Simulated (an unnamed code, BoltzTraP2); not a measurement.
# Strain and the band edges of LiScSe2 (invented, CuAu-ordered zincblende type)

Wanted: volume and shear deformation potentials of LiScSe2 (invented, CuAu-ordered zincblende type), with elastic constants from the same runs. The cell was relaxed beforehand at this level; its volume lies 16.9 % under that of the starting entry.

Calculated with the unnamed code; DFT PBE, scalar-relativistic, plane waves, PAW.

## Step 1: Starting point

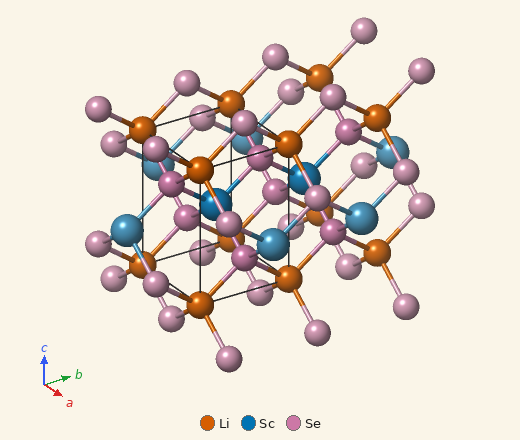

The cell as given, from a free direction (lithium orange, scandium blue, selenium pink). 1×2×1 cells are drawn. Some periodic images of atoms are drawn too.

## Step 2: Tighter thresholds

The runs that follow take small differences, which need a base closer to rest than an ordinary relaxation gives.

File input.yaml:

```yaml
crystal:
  lattice:
    - [4.2081819214, 0.0, 0.0]
    - [0.0, 4.2081819214, 0.0]
    - [0.0, 0.0, 6.0269285163]
  atoms:
    - { symbol: Li, position: [0.0, 0.0, 0.0] }
    - { symbol: Sc, position: [0.5, 0.5, 0.5] }
    - { symbol: Se, position: [0.0, 0.5, 0.2518922572] }
    - { symbol: Se, position: [0.5, 0.0, 0.7481077428] }
kpoints:
  mp_grid: { grid: [6, 6, 6] }
hamiltonian:
  xc: pbe
scf:
  occupations: { method: fixed }
output:
  forces: true
  stress: true
  eigenvalues: true
relax:
  adjacent_minimum: "off"
  f_tol: 0.001
  max_steps: 60
  cell: { stress_tol: 0.01 }
```

The run is started by

```
dft run input.yaml --threads 2 --pin off --max-ram 5120MiB --backend cpu --events-out ev --progress --plain --runs-dir out
```

Numbers of over 12 decimals in the logs are rounded to 6 here.

The program printed:

```text
Engine: dft, aarch64-unknown-linux-gnu
Pseudopotentials: kind: paw
Pseudopotential: Li, paw, valence charge 3, recommended cutoff 420 eV (normal), Li.paw
Pseudopotential: Sc, paw, valence charge 11, recommended cutoff 420 eV (normal), Sc.paw
Pseudopotential: Se, paw, valence charge 16, recommended cutoff 420 eV (normal), Se.paw
Functional definition: PBE
  parameter kappa = 0.804
[...]
F+E_penalty+E_count = -13284.37361267 eV   max|allowed force component| = 5.132e-4 eV/Å   (the final SCF, on the basis selected at the relaxed cell)
  cell:  # Å, volume = 106.8195 Å³
    - [4.209403, 0.0, 0]
    - [0.0, 4.209403, 0.0]
    - [0, 0.0, 6.028506]
  atoms:
    - { symbol: Li, position: [0, 0.0, 0] }
    - { symbol: Sc, position: [0.5, 0.5, 0.5] }
    - { symbol: Se, position: [0, 0.5, 0.251932] }
    - { symbol: Se, position: [0.5, 0.0, 0.748068] }
[key lines of the parts left out:]
SCF converged after 6 iterations
Free energy (F): -13284.373613 eV
Fermi energy:    3.918644 eV
P = ⅓ Tr σ = -0.0006 GPa (-0.006 kbar)
```

Run time: 20 s. Hardware: 2 threads of Arm Neoverse V2, shared host; peak memory 0.41 GiB.

Little changed from the start: no atom moved by 0.005 Å and no cell edge by 0.1 %.

This step gave:

| Item | Value |
| --- | --- |
| free energy | -13284.3736 eV |
| pressure | -5.51e-4 GPa |
| energy per atom | -3321.0934 eV |
| volume per atom | 26.70 Å³ |
| VBM k | 0, 0, -0.5 |
| CBM k | 0.3333, -0.5, 0 |
| gap on the ground-state mesh | 2.410 eV |
| direct gap on the ground-state mesh | 2.836 eV |

## Step 3: Effective masses

Central differences along 13 directions give the curvature at each extremum. Two step lengths are used, which the caption names.

File input.yaml:

```yaml
crystal:
  lattice:
    - [4.2094025583, 0.0, 0.0]
    - [0.0, 4.2094025583, 0.0]
    - [0.0, 0.0, 6.0285056641]
  atoms:
    - { symbol: Li, position: [0.0, 0.0, 0.0] }
    - { symbol: Sc, position: [0.5, 0.5, 0.5] }
    - { symbol: Se, position: [0.0, 0.5, 0.2519319851] }
    - { symbol: Se, position: [0.5, 0.0, 0.7480680149] }
kpoints:
  mp_grid: { grid: [6, 6, 6] }
hamiltonian:
  xc: pbe
scf:
  occupations: { method: gaussian, width: 0.01 }
  n_extra_bands: 10
output:
  eigenvalues: true
  eigenstates:
    kpoints:
      - [0.386041981, -0.5, 0.0]
      - [0.391401558, -0.5, 0.0]
      - [0.386041981, -0.494640422, 0.0]
      - [0.386041981, -0.5, 0.007675732]
      - [0.389831774, -0.496210206, 0.0]
      - [0.389831774, -0.503789794, 0.0]
      - [0.389831774, -0.5, 0.005427562]
      - [0.389831774, -0.5, -0.005427562]
      [... 204 more points cut here ...]
checkpoint:
  read: start.run
  write: ck
  compress: false
  write_wavefunctions: false
  write_every: 100000
```

The program printed:

```text
Warning: checkpoint.read: basis.xc_grid differs: saved 2, current 1 (points along each axis for each point of the dense box; where the key is left out runs that use forces, runs that use the stress, dielectric runs by a finite field, finite-displacement phonons, runs of phonons.displacement_patterns under a GGA or a meta-GGA, phonons by method: dfpt, dielectric runs by the response, runs on support functions, runs on [...]
[...]
--- Band table (eV; the first three rows and the last of 40) ---
  k-point 0: bands = [... 19 lower, 2.8749, 3.2597, 3.7542, 3.7542, 6.8971, 7.0174, 7.3301, 7.7224, ... 6 higher]
  k-point 1: bands = [... 19 lower, 2.8480, 3.1115, 3.7976, 3.7976, 6.8390, 7.0185, 7.3410, 8.1957, ... 6 higher]
  k-point 2: bands = [... 19 lower, 2.7999, 2.7999, 3.8795, 3.8795, 6.7706, 7.0209, 7.6154, 8.5542, ... 6 higher]
  k-point 39: bands = [... 19 lower, 2.4262, 2.9215, 3.0792, 3.0792, 6.4691, 6.4691, 7.2067, 7.2091, ... 6 higher]
[key lines of the parts left out:]
SCF converged after 2 iterations
Free energy (F): -13284.373622 eV
Fermi energy:    5.123592 eV
```

Run time: 26 s. Hardware: 2 threads; peak memory 0.59 GiB; 51 s of CPU time.

This step gave:

* gap: 2.383 eV
* least direct gap at the extrema: 2.836 eV

Principal masses from central differences at 0.008 and 0.03 1/Å; none where several bands meet, where no mass tensor could be fitted or where the gap at the point is too small for a parabola. Band extrema:

| band | point | k1 | k2 | k3 | valleys in the zone | degeneracy | E - E_VBM (eV) | direct gap there (eV) | m1 (m_e) | m2 (m_e) | m3 (m_e) | DOS mass of one valley (m_e) | conductivity mass (m_e) | non-parabolicity (1/eV) |
| --- | --- | --- | --- | --- | --- | --- | --- | --- | --- | --- | --- | --- | --- | --- |
| conduction | (0.39,-0.5,0) | 0.386 | -0.5 | 0 | 4 | 1 | 2.383 | 2.948 | 0.991 | 1.75 | 2.51 | 1.63 | 1.52 | - |
| conduction | Z | 0 | 0 | -0.5 | 1 | 1 | 2.836 | 2.836 | 7.02 | 7.02 | 9.01 | 7.63 | 7.58 | - |
| valence | Z | 0 | 0 | -0.5 | 1 | 2 | 0 | 2.836 | - | - | - | - | - | - |
| valence | M | -0.5 | -0.5 | 0 | 1 | 1 | -0.5616 | 2.985 | 1.09 | 14.4 | 14.4 | 6.08 | 2.83 | - |

The refined gap is 2.383 eV, 27 meV under the value on the ground-state mesh, which misses an extremum.

## Step 4: Strained cell: uniform, +0.5 %

Uniform scaling of the cell gives the volume potentials and the stiffness against it.

The cell differs from the one that the last finished run ended in (a 4.209 → 4.230 Å, b 4.209 → 4.230 Å, c 6.029 → 6.059 Å).

File input.yaml:

```yaml
crystal:
  lattice:
    - [4.2304495711, 0.0, 0.0]
    - [0.0, 4.2304495711, 0.0]
    - [0.0, 0.0, 6.0586481924]
  atoms:
    - { symbol: Li, position: [0.0, 0.0, 0.0] }
    - { symbol: Sc, position: [0.5, 0.5, 0.5] }
    - { symbol: Se, position: [0.0, 0.5, 0.2519319851] }
    - { symbol: Se, position: [0.5, 0.0, 0.7480680149] }
kpoints:
  mp_grid: { grid: [6, 6, 4] }
hamiltonian:
  xc: pbe
scf:
  occupations: { method: gaussian, width: 0.01 }
  n_extra_bands: 8
output:
  forces: true
  stress: true
  eigenvalues: true
  eigenstates:
    kpoints:
      - [-0.386041981, 0.5, 0.0]
      - [0.5, -0.386041981, 0.0]
      - [0.0, 0.0, 0.5]
      - [0.0, 0.0, 0.5]
  write_potential: true
  volumetric_format: npy
relax:
  adjacent_minimum: "off"
  f_tol: 0.002
  max_steps: 30
```

The program printed:

```text
[...]
k-point 29: bands = [... 19 lower, 2.3141, 2.8239, 2.9656, 2.9656, 6.3268, 6.3268, 7.0339, 7.0507, ... 4 higher]
--- Relaxed structure (4 steps of the walk, 4 accepted, 0 SCFs on fresh bases) ---
  F+E_penalty+E_count = -13284.37120928 eV   max|allowed force component| = 4.342e-4 eV/Å
  atoms:
    - { symbol: Li, position: [0, 0.0, 0.0] }
    - { symbol: Sc, position: [0.5, 0.5, 0.5] }
    - { symbol: Se, position: [0, 0.5, 0.253780] }
    - { symbol: Se, position: [0.5, 0.0, 0.746220] }
[key lines of the parts left out:]
SCF converged after 4 iterations
Free energy (F): -13284.371209 eV
Fermi energy:    4.989436 eV
P = ⅓ Tr σ = -0.4696 GPa (-4.696 kbar)
```

The job ended after 16 s (2 threads; peak memory 0.4 GiB).

The steps of the relaxation:

| step | energy less that of the first step (eV) | largest force component (eV/Å) |
| --- | --- | --- |
| 1 | 0.0000 | 0.0779 |
| 2 | -0.0004 | 0.0552 |
| 3 | -0.0009 | 0.0003 |
| 4 | -0.0009 | 0.0004 |

The run keeps the 8 symmetry operations that it works with, so distortions that break them were not tested.

The atoms that moved most (Å):

| atom | dx | dy | dz | length |
| --- | --- | --- | --- | --- |
| Se4 | 0.000 | 0.000 | -0.011 | 0.011 |
| Se3 | 0.000 | 0.000 | 0.011 | 0.011 |

Final coordinates:

```xyz
4
Lattice="4.2304 0.0000 0.0000 0.0000 4.2304 0.0000 0.0000 0.0000 6.0586" Properties=species:S:1:pos:R:3 pbc="T T T"
Li    0.0000    0.0000    0.0000
Sc    2.1152    2.1152    3.0293
Se    0.0000    2.1152    1.5376
Se    2.1152    0.0000    4.5211
```

From the run's Fermi level; bands 1 to 23 are filled. Levels at the listed points:

| k1 | k2 | k3 | band 21 (eV) | band 22 (eV) | band 23 (eV) | band 24 (eV) | band 25 (eV) | band 26 (eV) |
| --- | --- | --- | --- | --- | --- | --- | --- | --- |
| -0.386 | 0.5 | 0 | -1.974 | -1.919 | -1.751 | 1.176 | 1.326 | 2.103 |
| 0.5 | -0.386 | 0 | -1.974 | -1.919 | -1.751 | 1.176 | 1.326 | 2.103 |
| 0 | 0 | 0.5 | -2.338 | -1.207 | -1.207 | 1.624 | 1.873 | 2.698 |
| 0 | 0 | 0.5 | -2.338 | -1.207 | -1.207 | 1.624 | 1.873 | 2.698 |

The pressure is -0.47 GPa.

First to last step the energy falls by 0.001 eV; the largest move, 0.011 Å, is that of Se4 and 1 other atom alike.

## Step 5: Strained cell: uniform, -0.5 %

The same strain reversed: the difference of the two runs gives the linear term.

The cell differs from the one that the last finished run ended in (a 4.230 → 4.188 Å, b 4.230 → 4.188 Å, c 6.059 → 5.998 Å).

input.yaml, as its differences from that of step 4:

```diff
@@ -2,5 +2,5 @@
   lattice:
-    - [4.2304495711, 0.0, 0.0]
-    - [0.0, 4.2304495711, 0.0]
-    - [0.0, 0.0, 6.0586481924]
+    - [4.1883555455, 0.0, 0.0]
+    - [0.0, 4.1883555455, 0.0]
+    - [0.0, 0.0, 5.9983631358]
   atoms:
```

The program printed:

```text
[...]
Crystal: 4 atoms, lattice volume = 105.225 Å³
Basis set: ecut = 420 eV, 2029 PW (Γ), exchange–correlation on 60×60×90 points (8 copies of the dense FFT grid, shifted against one another)
Bands: 31, of which v1, the nominal top of the filled ones, is band 23 counted from 1 (22 counted from 0)
Symmetry: 8 space group operations
[...]
k-point 29: bands = [... 19 lower, 2.5402, 3.0217, 3.1953, 3.1953, 6.6143, 6.6143, 7.3663, 7.3881, ... 4 higher]
--- Relaxed structure (4 steps of the walk, 4 accepted, 0 SCFs on fresh bases) ---
  F+E_penalty+E_count = -13284.37115856 eV   max|allowed force component| = 5.309e-4 eV/Å
  atoms:
    - { symbol: Li, position: [0, 0.0, 0.0] }
    - { symbol: Sc, position: [0.5, 0.5, 0.5] }
    - { symbol: Se, position: [0, 0.5, 0.250100] }
    - { symbol: Se, position: [0.5, 0.0, 0.749900] }
[key lines of the parts left out:]
SCF converged after 3 iterations
Free energy (F): -13284.371159 eV
Fermi energy:    5.260886 eV
P = ⅓ Tr σ = 0.5014 GPa (5.014 kbar)
```

It took 16 s on 2 threads; peak memory 0.4 GiB; 31 s of CPU time.

Relaxation path:

| step | energy less that of the first step (eV) | largest force component (eV/Å) |
| --- | --- | --- |
| 1 | 0.0000 | 0.0825 |
| 2 | -0.0006 | 0.0498 |
| 3 | -0.0009 | 0.0006 |
| 4 | -0.0009 | 0.0005 |

The run keeps the 8 symmetry operations that it works with, so distortions that break them were not tested.

The atoms that moved most (Å):

| atom | dx | dy | dz | length |
| --- | --- | --- | --- | --- |
| Se3 | 0.000 | 0.000 | -0.011 | 0.011 |
| Se4 | 0.000 | 0.000 | 0.011 | 0.011 |

Final coordinates:

```
Li Sc Se
1.0
     4.18836    0.00000    0.00000
     0.00000    4.18836    0.00000
     0.00000    0.00000    5.99836
Li Sc Se
1 1 2
Direct
  0.00000 0.00000 0.00000
  0.50000 0.50000 0.50000
  0.00000 0.50000 0.25010
  0.50000 0.00000 0.74990
```

From the run's Fermi level; bands 1 to 23 are filled. Levels at the listed points:

| k1 | k2 | k3 | band 21 (eV) | band 22 (eV) | band 23 (eV) | band 24 (eV) | band 25 (eV) | band 26 (eV) |
| --- | --- | --- | --- | --- | --- | --- | --- | --- |
| -0.386 | 0.5 | 0 | -2.004 | -1.968 | -1.788 | 1.179 | 1.347 | 2.156 |
| 0.5 | -0.386 | 0 | -2.004 | -1.968 | -1.788 | 1.179 | 1.347 | 2.156 |
| 0 | 0 | 0.5 | -2.354 | -1.202 | -1.202 | 1.639 | 1.924 | 2.705 |
| 0 | 0 | 0.5 | -2.354 | -1.202 | -1.202 | 1.639 | 1.924 | 2.705 |

The pressure is 0.50 GPa.

From the first step to the last the energy fell by 0.001 eV, and the largest move was 0.011 Å (Se3 and 1 other atom alike).

## Step 6: Strained cell: along x, +0.5 %

A stretch along x gives the potentials and stresses for that axis.

The cell differs from the one that the last finished run ended in (a 4.188 → 4.230 Å, b 4.188 → 4.209 Å, c 5.998 → 6.029 Å).

input.yaml, as its differences from that of step 5:

```diff
@@ -2,5 +2,5 @@
   lattice:
-    - [4.1883555455, 0.0, 0.0]
-    - [0.0, 4.1883555455, 0.0]
-    - [0.0, 0.0, 5.9983631358]
+    - [4.2304495711, 0.0, 0.0]
+    - [0.0, 4.2094025583, 0.0]
+    - [0.0, 0.0, 6.0285056641]
   atoms:
```

The program printed:

```text
[...]
Crystal: 4 atoms, lattice volume = 107.354 Å³
Basis set: ecut = 420 eV, 2093 PW (Γ), exchange–correlation on 60×60×90 points (8 copies of the dense FFT grid, shifted against one another)
Bands: 31, of which v1, the nominal top of the filled ones, is band 23 counted from 1 (22 counted from 0)
Symmetry: 4 space group operations
[...]
k-point 47: bands = [... 19 lower, 2.3865, 2.8894, 3.0362, 3.0471, 6.4189, 6.4251, 7.1369, 7.1576, ... 4 higher]
--- Relaxed structure (4 steps of the walk, 4 accepted, 0 SCFs on fresh bases) ---
  F+E_penalty+E_count = -13284.37317066 eV   max|allowed force component| = 1.702e-4 eV/Å
  atoms:
    - { symbol: Li, position: [0.0, 0.0, -0.000441639] }
    - { symbol: Sc, position: [0.5, 0.5, 0.499473] }
    - { symbol: Se, position: [0.0, 0.5, 0.252981] }
    - { symbol: Se, position: [0.5, 0.0, 0.747988] }
[key lines of the parts left out:]
SCF converged after 4 iterations
Free energy (F): -13284.373171 eV
Fermi energy:    5.082182 eV
P = ⅓ Tr σ = -0.1676 GPa (-1.676 kbar)
```

Wall time 25 s (2 threads); peak memory 0.44 GiB.

Relaxation path:

| step | energy less that of the first step (eV) | largest force component (eV/Å) |
| --- | --- | --- |
| 1 | 0.0000 | 0.0562 |
| 2 | -0.0002 | 0.0350 |
| 3 | -0.0003 | 0.0023 |
| 4 | -0.0003 | 0.0002 |

The run keeps the 4 symmetry operations that it works with, so distortions that break them were not tested.

The relaxed structure:

```cif
data_structure
_symmetry_space_group_name_H-M 'P 1'
_symmetry_Int_Tables_number 1
_cell_length_a 4.2304
_cell_length_b 4.2094
_cell_length_c 6.0285
_cell_angle_alpha 90.000
_cell_angle_beta 90.000
_cell_angle_gamma 90.000
_cell_volume 107.35
loop_
_atom_site_label
_atom_site_type_symbol
_atom_site_fract_x
_atom_site_fract_y
_atom_site_fract_z
_atom_site_occupancy
Li1 Li 0.00000 0.00000 0.99956 1
Sc2 Sc 0.50000 0.50000 0.49947 1
Se3 Se 0.00000 0.50000 0.25298 1
Se4 Se 0.50000 0.00000 0.74799 1
```

From the run's Fermi level; bands 1 to 23 are filled. Levels at the listed points:

| k1 | k2 | k3 | band 21 (eV) | band 22 (eV) | band 23 (eV) | band 24 (eV) | band 25 (eV) | band 26 (eV) |
| --- | --- | --- | --- | --- | --- | --- | --- | --- |
| -0.386 | 0.5 | 0 | -1.977 | -1.942 | -1.762 | 1.175 | 1.328 | 2.125 |
| 0.5 | -0.386 | 0 | -1.992 | -1.928 | -1.763 | 1.169 | 1.327 | 2.115 |
| 0 | 0 | 0.5 | -2.338 | -1.231 | -1.196 | 1.625 | 1.883 | 2.708 |
| 0 | 0 | 0.5 | -2.338 | -1.231 | -1.196 | 1.625 | 1.883 | 2.708 |

First to last step the energy falls by 0.000 eV; the largest move, 0.006 Å, is that of Se3.

## Step 7: Strained cell: along x, -0.5 %

The same strain reversed: the difference of the two runs gives the linear term.

The cell differs from the one that the last finished run ended in (a 4.230 → 4.188 Å).

input.yaml, as its differences from that of step 6:

```diff
@@ -2,3 +2,3 @@
   lattice:
-    - [4.2304495711, 0.0, 0.0]
+    - [4.1883555455, 0.0, 0.0]
     - [0.0, 4.2094025583, 0.0]
```

The program printed:

```text
[...]
Crystal: 4 atoms, lattice volume = 106.285 Å³
Basis set: ecut = 420 eV, 2047 PW (Γ), exchange–correlation on 60×60×90 points (8 copies of the dense FFT grid, shifted against one another)
Bands: 31, of which v1, the nominal top of the filled ones, is band 23 counted from 1 (22 counted from 0)
Symmetry: 4 space group operations
[...]
k-point 47: bands = [... 19 lower, 2.4664, 2.9541, 3.1117, 3.1226, 6.5135, 6.5198, 7.2576, 7.2812, ... 4 higher]
--- Relaxed structure (4 steps of the walk, 4 accepted, 0 SCFs on fresh bases) ---
  F+E_penalty+E_count = -13284.37317595 eV   max|allowed force component| = 1.956e-4 eV/Å
  atoms:
    - { symbol: Li, position: [0, 0, 0.000461373] }
    - { symbol: Sc, position: [0.500000, 0.5, 0.500521] }
    - { symbol: Se, position: [0, 0.5, 0.250862] }
    - { symbol: Se, position: [0.500000, 0, 0.748156] }
[key lines of the parts left out:]
SCF converged after 4 iterations
Free energy (F): -13284.373176 eV
Fermi energy:    5.177934 eV
P = ⅓ Tr σ = 0.1676 GPa (1.676 kbar)
```

Elapsed: 26 s, on 2 threads; peak memory 0.44 GiB; 51 s of CPU time.

Step by step:

| step | energy less that of the first step (eV) | largest force component (eV/Å) |
| --- | --- | --- |
| 1 | 0.0000 | 0.0587 |
| 2 | -0.0002 | 0.0327 |
| 3 | -0.0003 | 0.0023 |
| 4 | -0.0003 | 0.0002 |

Forces are held to the 4 operations that the run works with; a distortion that breaks them can't arise in this run.

Final coordinates:

```xyz
4
Lattice="4.1884 0.0000 0.0000 0.0000 4.2094 0.0000 0.0000 0.0000 6.0285" Properties=species:S:1:pos:R:3 pbc="T T T"
Li    0.0000    0.0000    0.0028
Sc    2.0942    2.1047    3.0174
Se    0.0000    2.1047    1.5123
Se    2.0942    0.0000    4.5103
```

From the run's Fermi level; bands 1 to 23 are filled. Levels at the listed points:

| k1 | k2 | k3 | band 21 (eV) | band 22 (eV) | band 23 (eV) | band 24 (eV) | band 25 (eV) | band 26 (eV) |
| --- | --- | --- | --- | --- | --- | --- | --- | --- |
| -0.386 | 0.5 | 0 | -2.014 | -1.956 | -1.79 | 1.168 | 1.333 | 2.14 |
| 0.5 | -0.386 | 0 | -1.998 | -1.97 | -1.79 | 1.174 | 1.334 | 2.139 |
| 0 | 0 | 0.5 | -2.34 | -1.226 | -1.191 | 1.625 | 1.901 | 2.683 |
| 0 | 0 | 0.5 | -2.34 | -1.226 | -1.191 | 1.625 | 1.901 | 2.683 |

## Step 8: Strained cell: along z, +0.5 %

A stretch along z gives the potentials and stresses for that axis.

The cell differs from the one that the last finished run ended in (a 4.188 → 4.209 Å, c 6.029 → 6.059 Å).

input.yaml, as its differences from that of step 7:

```diff
@@ -2,5 +2,5 @@
   lattice:
-    - [4.1883555455, 0.0, 0.0]
+    - [4.2094025583, 0.0, 0.0]
     - [0.0, 4.2094025583, 0.0]
-    - [0.0, 0.0, 6.0285056641]
+    - [0.0, 0.0, 6.0586481924]
   atoms:
```

The program printed:

```text
[...]
Crystal: 4 atoms, lattice volume = 107.354 Å³
Basis set: ecut = 420 eV, 2105 PW (Γ), exchange–correlation on 60×60×90 points (8 copies of the dense FFT grid, shifted against one another)
Bands: 31, of which v1, the nominal top of the filled ones, is band 23 counted from 1 (22 counted from 0)
Symmetry: 8 space group operations
[...]
k-point 29: bands = [... 19 lower, 2.3932, 2.8874, 3.0400, 3.0400, 6.4203, 6.4203, 7.1619, 7.1636, ... 4 higher]
--- Relaxed structure (4 steps of the walk, 4 accepted, 0 SCFs on fresh bases) ---
  F+E_penalty+E_count = -13284.37330758 eV   max|allowed force component| = 1.437e-5 eV/Å
  atoms:
    - { symbol: Li, position: [0, 0.0, 0.0] }
    - { symbol: Sc, position: [0.5, 0.5, 0.5] }
    - { symbol: Se, position: [0, 0.5, 0.252619] }
    - { symbol: Se, position: [0.5, 0.0, 0.747381] }
[key lines of the parts left out:]
SCF converged after 2 iterations
Free energy (F): -13284.373308 eV
Fermi energy:    5.083669 eV
P = ⅓ Tr σ = -0.1495 GPa (-1.495 kbar)
```

The job ended after 15 s (2 threads; peak memory 0.4 GiB).

From the run's Fermi level; bands 1 to 23 are filled. Levels at the listed points:

| k1 | k2 | k3 | band 21 (eV) | band 22 (eV) | band 23 (eV) | band 24 (eV) | band 25 (eV) | band 26 (eV) |
| --- | --- | --- | --- | --- | --- | --- | --- | --- |
| -0.386 | 0.5 | 0 | -1.995 | -1.946 | -1.778 | 1.175 | 1.333 | 2.137 |
| 0.5 | -0.386 | 0 | -1.995 | -1.946 | -1.778 | 1.175 | 1.333 | 2.137 |
| 0 | 0 | 0.5 | -2.34 | -1.202 | -1.202 | 1.623 | 1.891 | 2.673 |
| 0 | 0 | 0.5 | -2.34 | -1.202 | -1.202 | 1.623 | 1.891 | 2.673 |

[end of part 1 of 2]

[Launcher and loader lines and one remark on files are left out of these logs.]

[Logs are printed without paths, hosts, clocks, repeated set-up lines and the standing remarks that a program may print on its own settings, such as how far it seeks lower states.]

[Hosts, paths, dates, database ids (printed as entryN), source tags and the programs' standing remarks are cut or masked in the printed files.]
